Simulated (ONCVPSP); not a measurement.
## Run report: Pd, pseudopotential generation

System: palladium (Pd, Z = 46), core [Kr], reference valence 4d9.5 (an ion of charge +0.5), valence charge 10.
Method: ONCV potential, PBE, fully relativistic, made with ONCVPSP 4.0.1.

Input:
```
# ATOM AND REFERENCE CONFIGURATION
# atsym  z   nc   nv     iexc    psfile
  Pd 46.00    8    1        4      upf
#
#   n    l    f
    1    0    2.00
    2    0    2.00
    2    1    6.00
    3    0    2.00
    3    1    6.00
    3    2   10.00
    4    0    2.00
    4    1    6.00
    4    2    9.50
#
# PSEUDOPOTENTIAL AND OPTIMIZATION
# lmax
    3
#
#   l,   rc,      ep,       ncon, nbas, qcut
    0    1.30    0.30    4    7    4.40
    1    1.45    0.31    3    6    6.50
    2    1.30    0.00    3    6    7.00
    3    1.20    0.31    4    8    9.30
#
# LOCAL POTENTIAL
# lloc, lpopt,  rc(5),   dvloc0
    4    4    0.80    3.00
#
# VANDERBILT-KLEINMAN-BYLANDER PROJECTORs
# l, nproj, debl
    0    3    2.20
    1    2    2.20
    2    3    2.20
    3    3    3.10
#
# MODEL CORE CHARGE
# icmod, fcfact, rcfact
    2    0.15    1.10
#
# LOG DERIVATIVE ANALYSIS
# epsh1, epsh2, depsh
   -2.00    5.00    0.02
#
# OUTPUT GRID
# rlmax, drl
    6.00    0.01
#
# TEST CONFIGURATIONS
# ncnf
    4
# nvcnf
#   n    l    f
    1
    4    2   10.00
#
    1
    4    2    9.00
#
    1
    4    2    8.00
#
    1
    4    2    6.00
#
```

Hardware: 1 CPU thread, shared host.

Command:
```bash
oncvpspr.x < Pd.dat > Pd.out
```

The program's output (extracts):
```
ONCVPSP  (Optimized Norm-Conservinng Vanderbilt PSeudopotential)
relativistic version 4.0.1

#   n    l    f        energy (Ha)
    1    0    2.00    -8.8778979D+02
    2    0    2.00    -1.2975032D+02
    2    1    6.00    -1.1450368D+02    -1.2036163D+02
    3    0    2.00    -2.3552091D+01
    3    1    6.00    -1.8826174D+01    -1.9847169D+01
    3    2   10.00    -1.2064691D+01    -1.2268249D+01
    4    0    2.00    -3.3289634D+00
    4    1    6.00    -2.0236285D+00    -2.1866417D+00
    4    2    9.50    -3.2449280D-01    -3.4128002D-01

Reference configufation results
  iterations    29
  all-electron total energy (Ha)   -5.04682194D+03

Begin loop to  construct optimized pseudo wave functions
and semi-local pseudopoentials for all angular momenta

   Wellstate for l =  0  n =  6 kap= -1
     eigenvalue =   0.3000
     asymptotic potential =   0.8000
     half-point radius =  6.1873

   Wellstate for l =  0  n =  7 kap= -1
     eigenvalue =   2.5000
     asymptotic potential =   3.0000
     half-point radius =  3.7054

   Wellstate for l =  0  n =  8 kap= -1
     eigenvalue =   4.7000
     asymptotic potential =   5.2000
     half-point radius =  3.5712

Calculating optimized projector #   1

 for l=   0

    Fraction of norm inside rc  0.023410
    Optimizing pswf for qcut=   4.40 a_B^-1,  ecut=   9.68 Ha
    Residual kinetic energy error=  1.94D-01 Ha
 ERROR pspot:  first pseudo wave function has node,          program will stop
 ERROR pspot: try changing psp parameters for this l
```

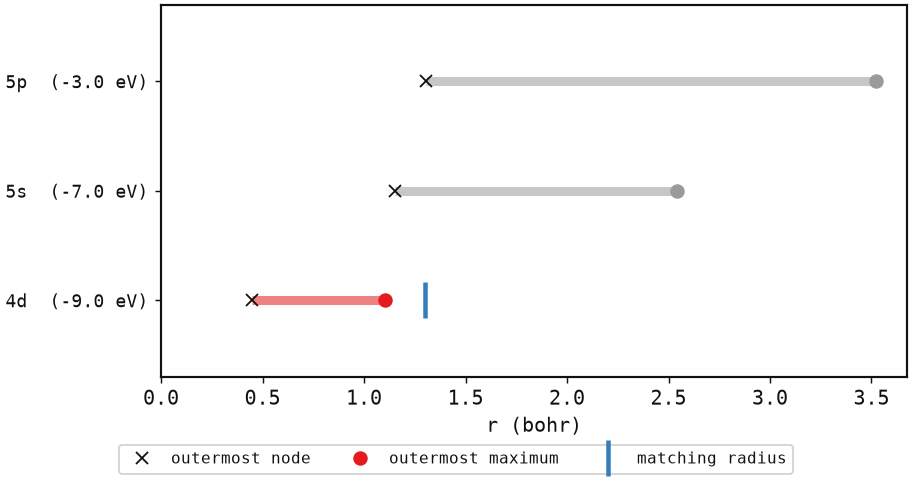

Figure 1. Outer shells of the all-electron reference atom: each bar runs from the outermost node (or the nucleus) to the outermost maximum of u(r); the tick is the radius chosen for the pseudo-wave. Shells without a tick have no pseudo-wave of their own. Levels, nodes and maxima are from ld1.x, scalar-relativistic.

- Radii against the shells: 4d: 1.30 bohr, outside the maximum.

Outcome:

```tsv
quantity	value
outcome	ended with an error
```

Diagnosis:

The generator stopped with the message “ERROR pspot: first pseudo wave function has node, program will stop”. In words: the optimised pseudo-wave of the first projector has a node, so the radial equation cannot be inverted for a potential. It was at work on the s channel when it stopped.

Timing: the ONCVPSP run behind this lasted 0.32 s of wall time on one thread (processor not recorded).
